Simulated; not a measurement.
# Infrared and Raman lines of CaI₂

A single layer of CaI₂ with a hexagonal cell, 3.5 Å from its lowest to its highest nuclei; a = 4.346 Å in the plane. The modes were computed with LDA by linear response. Each line is drawn with a width of 12 cm⁻¹, chosen for the plot; the lines are those of transverse modes.

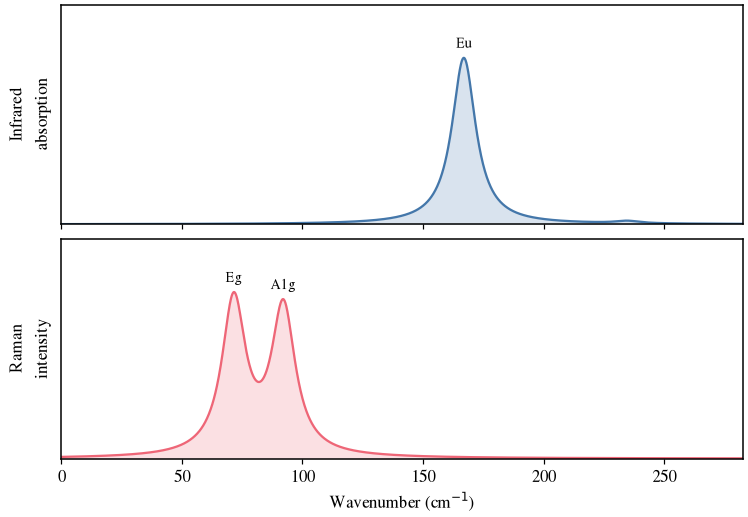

**At which wavenumber is the strongest infrared line?** 166.9 cm⁻¹.

**How many lines does the infrared spectrum show, counting those above 3 % of the strongest?** One, although there are 6 optical modes at the zone centre.

**Is there a mode that shows in both spectra, and what does that say about the crystal?** No. That fits a crystal with a centre of inversion.

| frequency (cm⁻¹) | modes | symmetry | infrared (strongest = 100) | Raman (strongest = 100) |
| --- | --- | --- | --- | --- |
| 71.5 | 2 | Eg | 0 | 100 |
| 92.1 | 1 | A1g | 0 | 95 |
| 166.9 | 2 | Eu | 100 | 0 |
| 234.8 | 1 | A2u | 1.4 | 0 |

Cost of the run (DFPT phonons and Raman tensors, LDA, CaI2, 3 atoms, k-mesh 6×6×1, cutoff 420 eV): 7.8 min of wall time on 4 threads of Arm Neoverse N1, shared host.
